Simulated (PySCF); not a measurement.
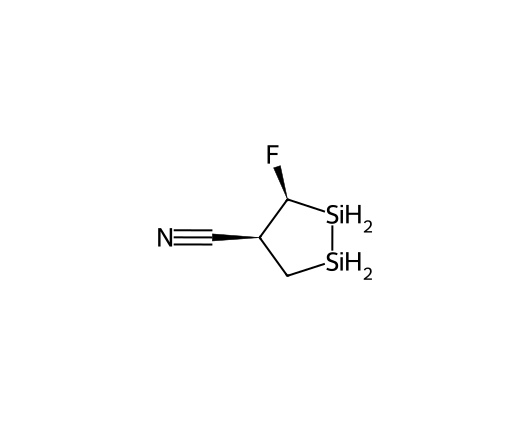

2D structure.

Write the SMILES.

Answer. N#C[C@@H]1C[SiH2][SiH2][C@@H]1F

Give the formula, hydrogens included.

Answer. C4H8FNSi2.

An optimisation with GFN2-xTB gave a structure of which point group?

Answer. C1.

More results for the same structure follow; atom numbers are the same in all pictures, views and colours differ. The geometry was computed by an optimisation with GFN2-xTB. No frequency run is at hand to confirm it as a minimum.

Shape

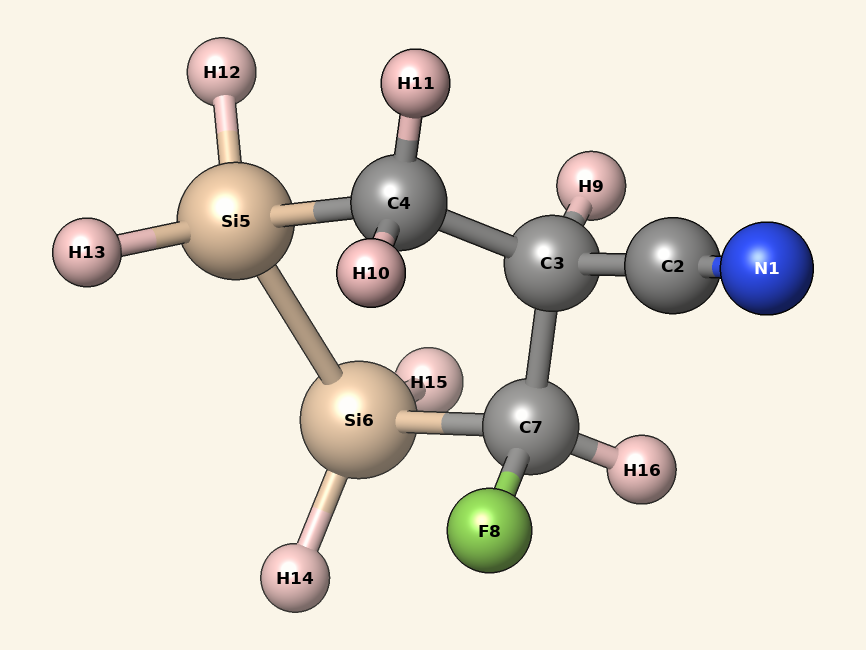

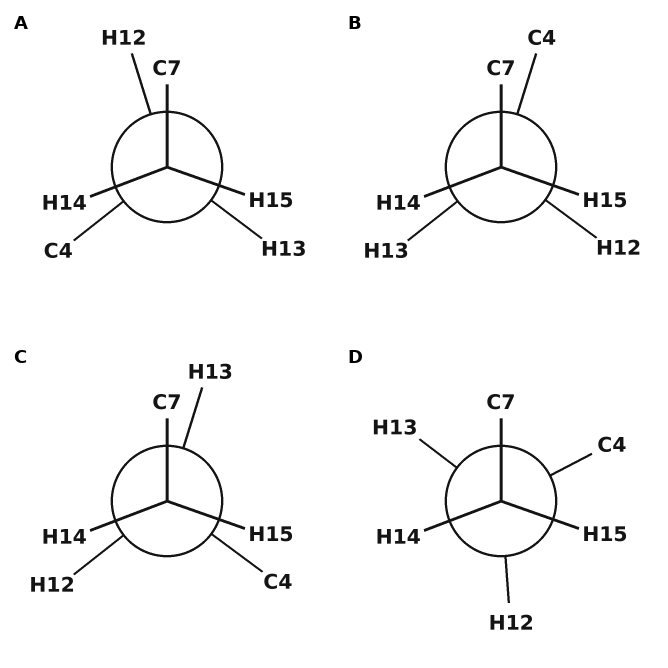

Distant atoms are faded towards the background colour. Bonds that would overlap in a projection are set slightly apart. No frequency run is at hand to confirm it as a minimum.

Which Newman projection shows the view along Si6–Si5, with Si6 in front?

Answer. B. The torsion angle C7–Si6–Si5–C4 is 3°, synperiplanar (eclipsed).

Dipole moment

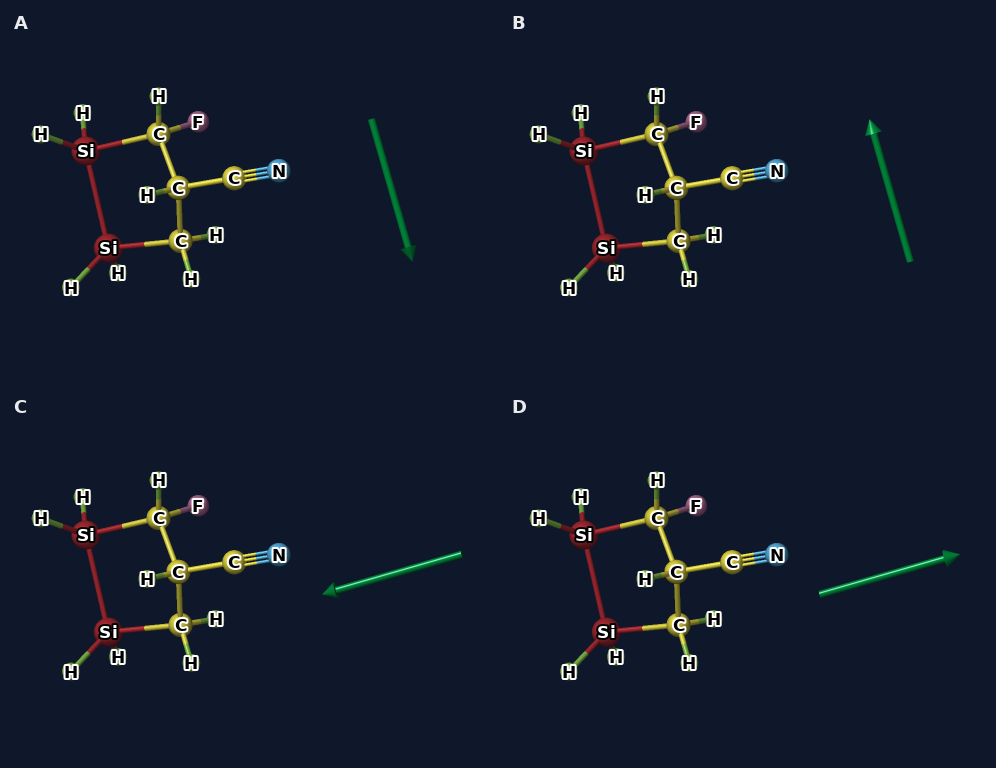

The same molecule four times, each with an arrow. No frequency run is at hand to confirm it as a minimum. Properties computed with ωB97X-D/def2-SVPD, gas phase (PySCF 2.14.0).

Which arrow points along the dipole moment, from the negative to the positive end?

Answer. C. The dipole moment is 4.90 D.

Polarisability

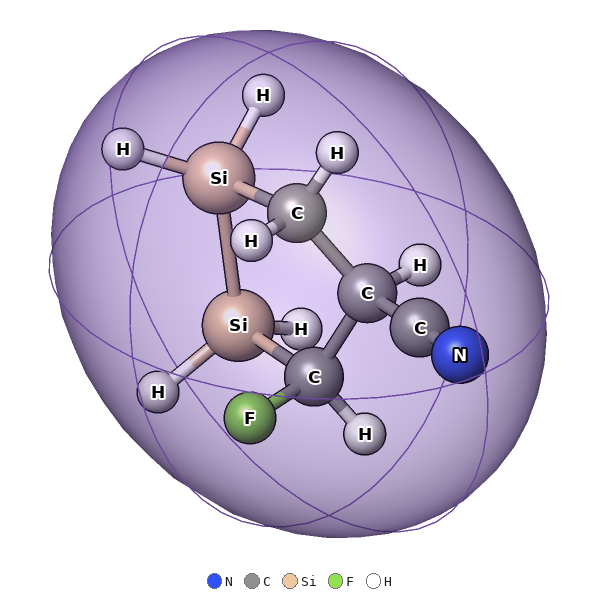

The ellipsoid shows the static dipole polarisability: its half-axes are proportional to the principal values. No frequency run is at hand to confirm it as a minimum. Computed with ωB97X-D/def2-SVPD (PySCF 2.14.0).

How large and how anisotropic is the polarisability?

Answer. Principal values 83.1, 102.4, 122.3 bohr³; mean 102.6 bohr³ (15.20 Å³); anisotropy 34.0 bohr³, so the longest axis is 1.47 times the shortest.

Excitation

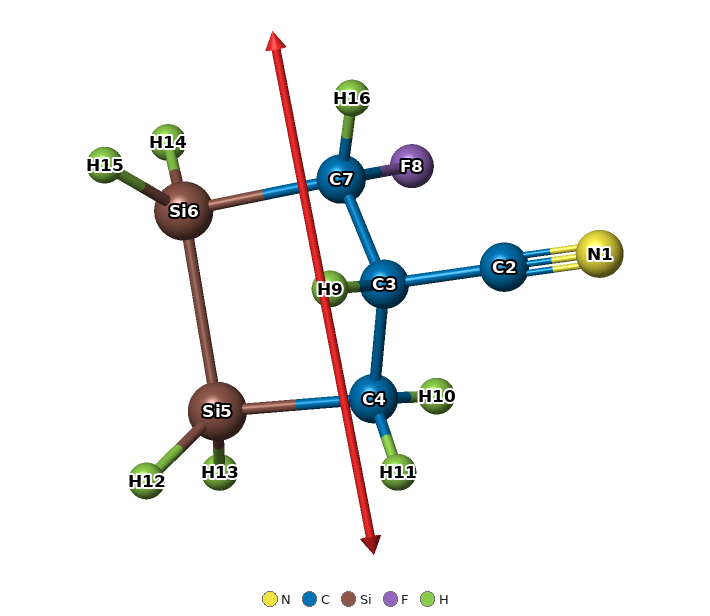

The double arrow shows the direction of the transition dipole to excited singlet state 5 (its length means nothing). No frequency run is at hand to confirm it as a minimum. Properties computed with TDDFT ωB97X-D/def2-SVPD, vertical, gas phase, core orbitals frozen in the response (PySCF 2.14.0).

How is the transition polarised?

Answer. Nearly parallel to the Si5–Si6 bond.

Where does the transition lie, and how strong is it?

Answer. 7.78 eV (159 nm), oscillator strength 0.20, mainly HOMO → LUMO+2 (weight 0.67); transition dipole 2.62 D.

The geometry is semi-empirical. Around Si such bond lengths and angles can be off by a tenth of an ångström or more and by several degrees, and values that hang on the shape move with them.

The TDDFT wB97X-D/def2-SVPD run behind this (16 atoms in its input) took 71 s of wall time on one thread (processor not recorded).
